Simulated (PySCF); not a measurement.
## What a change does: NMR shielding calculation on C2H11B5

System: C2H11B5 (nido-2-CB5H9 (Me for H, site a on B)).
Method of run A: GIAO LC-wPBE/pcSseg-1 NMR shielding, non-relativistic, gas phase (PySCF 2.14.0).

The geometry comes from this level: GFN2-xTB. Text and figures count atoms from 1; the logs count them from 0 in places.

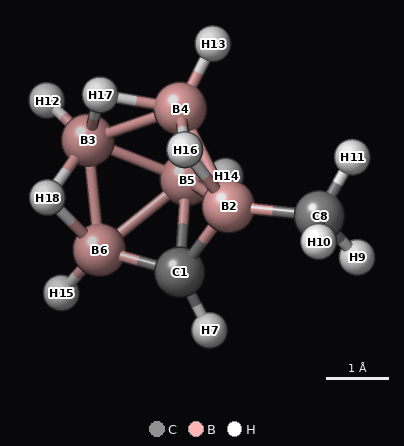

Fig. 1: The structure (ball-and-stick view, seen at a tilt; atoms are numbered from 1 in the order of the input). Bond lengths as drawn: B–B 1.75 to 1.87 Å, B–C 1.51 to 1.78 Å, B–H 1.17 to 1.38 Å and C–H 1.08 to 1.09 Å.

**Input, run A**
```
{"job": {"kind": "nmr", "xc": "LC-wPBE", "basis": "pcSseg-1", "pop": false}, "charge": 0, "multiplicity": 1}
C     -0.532843    -1.188386    -0.350913
B     -0.797121     0.050838     0.468837
B      1.406437     0.387448    -1.314368
B      0.465038     1.262635     0.046675
B      0.971631    -0.406274     0.178474
B      0.522946    -1.160560    -1.431625
H     -0.905936    -2.145204    -0.003409
C     -1.730168     0.151690     1.762410
H     -1.707124    -0.767625     2.344016
H     -2.774607     0.322440     1.497996
H     -1.437461     0.960679     2.429527
H      2.488354     0.598364    -1.720956
H      0.807401     2.158396     0.725705
H      1.669737    -0.904779     0.976894
H      0.925817    -2.090775    -2.020963
H     -0.795197     1.259634    -0.194034
H      0.817128     1.567496    -1.187662
H      0.597178    -0.049689    -2.218262
```

The first line tells a small driver script what to run in PySCF; the rest is the geometry in Å.

Command:
```bash
OMP_NUM_THREADS=1 python <driver script> task.json out
```

Hardware: 1 CPU thread, shared host.

**Output (run A)**
```
coarse grid: 14424 points
cycle   1  E = -206.8288026319  dE =  2.164e+00  |g| = 3.947e-01  |ddm| = 3.595e+00
cycle   2  E = -206.8752651002  dE = -4.646e-02  |g| = 2.300e-01  |ddm| = 6.735e-01
cycle   3  E = -206.8891382295  dE = -1.387e-02  |g| = 6.751e-02  |ddm| = 2.667e-01
cycle   4  E = -206.8906127916  dE = -1.475e-03  |g| = 1.778e-02  |ddm| = 9.721e-02
cycle   5  E = -206.8907035441  dE = -9.075e-05  |g| = 3.479e-03  |ddm| = 2.692e-02
cycle   6  E = -206.8907086382  dE = -5.094e-06  |g| = 9.219e-04  |ddm| = 6.992e-03
final grid: 137552 points
cycle   7  E = -206.9259739423  dE = -5.621e-05  |g| = 5.063e-03  |ddm| = 4.799e-02
cycle   8  E = -206.9259784152  dE = -4.473e-06  |g| = 3.274e-03  |ddm| = 8.530e-03
cycle   9  E = -206.9259811613  dE = -2.746e-06  |g| = 2.557e-04  |ddm| = 2.807e-03
cycle  10  E = -206.9259811800  dE = -1.866e-08  |g| = 1.494e-04  |ddm| = 5.601e-04
cycle  11  E = -206.9259811873  dE = -7.292e-09  |g| = 2.984e-05  |ddm| = 1.959e-04
cycle  12  E = -206.9259811878  dE = -5.465e-10  |g| = 1.449e-05  |ddm| = 8.467e-05
converged SCF energy = -206.9259811878

GIAO shielding tensors (ppm)
atom      isotropic    diamagn.    paramagn.     s11        s22        s33       span
  0 C       74.715     263.567    -188.852    -20.901     39.550    205.494    226.395
  1 B       77.018     197.048    -120.030     35.051     70.035    125.968     90.917
  2 B      115.203     199.394     -84.192     86.154    121.297    138.157     52.003
  3 B      117.288     199.363     -82.076     91.906    122.596    137.360     45.454
  4 B      159.272     205.411     -46.139    145.375    148.035    184.405     39.030
  5 B       85.376     199.259    -113.883     41.177     78.590    136.362     95.185
  6 H       25.989      33.543      -7.554     23.080     26.588     28.298      5.218
  7 C      189.379     251.152     -61.773    179.435    192.677    196.024     16.589
  8 H       30.945      30.940       0.005     26.046     28.895     37.896     11.850
  9 H       30.812      29.398       1.414     26.674     27.321     38.441     11.767
 10 H       30.859      30.460       0.399     25.078     29.869     37.631     12.553
 11 H       28.092      28.752      -0.660     23.799     25.939     34.536     10.737
 12 H       28.246      30.344      -2.098     23.715     26.674     34.349     10.634
 13 H       32.571      31.550       1.021     26.320     26.974     44.420     18.099
 14 H       26.603      29.770      -3.167     23.387     26.160     30.260      6.873
 15 H       34.192      32.902       1.291     27.028     36.786     38.763     11.735
 16 H       33.086      30.627       2.459     29.696     33.212     36.350      6.655
 17 H       34.778      31.076       3.702     27.948     35.659     40.727     12.779
```

Run B used a changed input.

**The two runs side by side**

```csv
quantity,run A,run B
outcome,converged,converged
total energy (hartree),−206.925981,−207.086294
HOMO (eV),−10.61,−7.80
LUMO (eV),1.62,−0.69
dipole moment (D),1.62,1.51
shielding of C1 (ppm),74.7,65.0
shielding of B2 (ppm),77.0,72.6
shielding of B3 (ppm),115.2,110.7
shielding of B4 (ppm),117.3,112.8
shielding of B5 (ppm),159.3,153.7
shielding of B6 (ppm),85.4,82.2
shielding of C8 (ppm),189.4,180.0
SCF iterations,12,14
basis functions,174,174
wall time (shared host),31 s,17 s
```

What was changed in the input?

The change (lines with − go, lines with + come):
```diff
-"xc": "LC-wPBE"
+"xc": "B3LYP"
```

The total energies belong to different methods, so their difference says nothing on which is more stable or more accurate. The HOMO goes from −10.61 to −7.80 eV. The LUMO goes from 1.62 to −0.69 eV. The dipole moment goes from 1.62 to 1.51 D. Of all shieldings, the largest change is that of C1, by −9.7 ppm. The functional changes from LC-wPBE to B3LYP. The SCF takes 14 iterations against 12.

**Output (run B)**
```
coarse grid: 14424 points
cycle   1  E = -206.9635419354  dE =  1.047e+00  |g| = 5.227e-01  |ddm| = 3.803e+00
cycle   2  E = -206.9115264296  dE =  5.202e-02  |g| = 6.765e-01  |ddm| = 1.304e+00
cycle   3  E = -207.0441870285  dE = -1.327e-01  |g| = 9.066e-02  |ddm| = 8.116e-01
cycle   4  E = -207.0462223479  dE = -2.035e-03  |g| = 3.877e-02  |ddm| = 1.358e-01
cycle   5  E = -207.0466334635  dE = -4.111e-04  |g| = 8.827e-03  |ddm| = 4.533e-02
cycle   6  E = -207.0466539329  dE = -2.047e-05  |g| = 2.361e-03  |ddm| = 1.048e-02
cycle   7  E = -207.0466555536  dE = -1.621e-06  |g| = 4.052e-04  |ddm| = 3.052e-03
final grid: 137552 points
cycle   8  E = -207.0862826300  dE = -5.898e-05  |g| = 6.475e-03  |ddm| = 3.921e-02
cycle   9  E = -207.0862749470  dE =  7.683e-06  |g| = 8.456e-03  |ddm| = 1.273e-02
cycle  10  E = -207.0862934301  dE = -1.848e-05  |g| = 1.132e-03  |ddm| = 7.788e-03
cycle  11  E = -207.0862938111  dE = -3.810e-07  |g| = 1.998e-04  |ddm| = 1.437e-03
cycle  12  E = -207.0862938216  dE = -1.056e-08  |g| = 6.044e-05  |ddm| = 2.733e-04
cycle  13  E = -207.0862938228  dE = -1.138e-09  |g| = 1.853e-05  |ddm| = 1.148e-04
cycle  14  E = -207.0862938229  dE = -9.720e-11  |g| = 3.329e-06  |ddm| = 2.328e-05
converged SCF energy = -207.0862938229

GIAO shielding tensors (ppm)
atom      isotropic    diamagn.    paramagn.     s11        s22        s33       span
  0 C       64.974     263.174    -198.200    -29.997     30.332    194.588    224.585
  1 B       72.637     199.443    -126.806     31.751     68.013    118.147     86.396
  2 B      110.736     199.748     -89.012     82.703    116.818    132.686     49.983
  3 B      112.847     200.150     -87.304     88.417    118.056    132.067     43.649
  4 B      153.721     204.779     -51.057    138.053    141.057    182.055     44.002
  5 B       82.214     201.034    -118.820     40.267     77.000    129.374     89.107
  6 H       26.125      33.695      -7.570     23.707     26.820     27.848      4.141
  7 C      179.950     249.112     -69.161    169.031    182.644    188.176     19.145
  8 H       31.009      30.871       0.138     26.507     29.115     37.404     10.897
  9 H       30.856      29.266       1.590     27.055     27.652     37.860     10.805
 10 H       30.908      30.442       0.466     25.516     30.061     37.146     11.630
 11 H       28.292      28.857      -0.565     24.173     26.329     34.373     10.200
 12 H       28.452      30.637      -2.185     24.166     27.052     34.137      9.971
 13 H       32.669      31.456       1.213     26.685     27.252     44.069     17.384
 14 H       26.907      30.060      -3.153     23.887     26.555     30.281      6.394
 15 H       34.034      33.799       0.235     26.941     36.947     38.213     11.272
 16 H       32.960      31.168       1.793     29.764     32.991     36.126      6.362
 17 H       34.656      31.813       2.843     27.989     35.803     40.176     12.187
```

Hardware used for the timed runs behind this: one thread of Arm Neoverse V2. The machines were shared with other jobs.
